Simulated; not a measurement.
# Where C sits on Cu(100)

C atoms on one face of a Cu(100) slab of four planes, one for every four atoms of the outermost plane. The atoms were relaxed with PBE. Deeper planes are drawn paler.

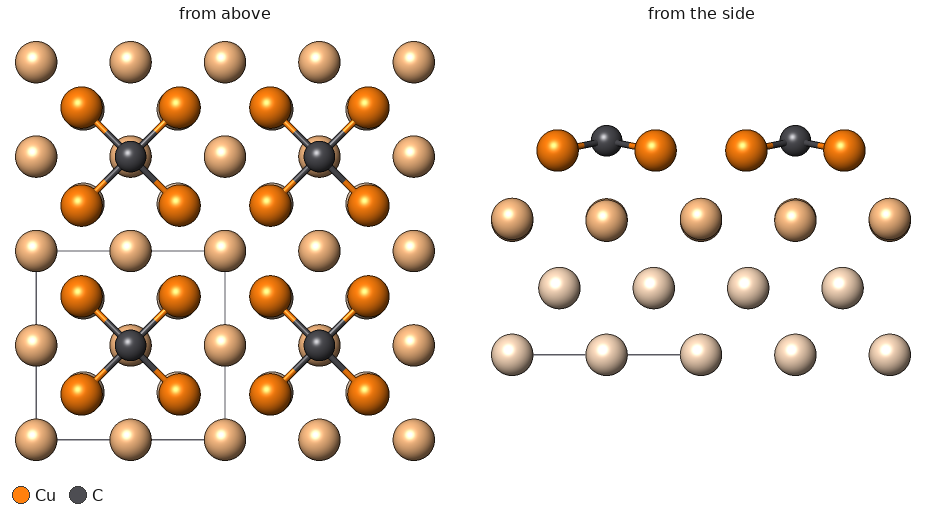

Each C sits in a hollow between four atoms, 0.26 Å above the outermost plane of Cu, with C–Cu distances of 1.89 Å. Whether another site would be lower in energy isn't told by this run.

Run time: 4.9 min on 4 threads of Arm Neoverse V2, shared host (relaxation of atoms and DOS, PBE, Cu16C, 17 atoms, k-mesh 6×6×1, cutoff 420 eV).
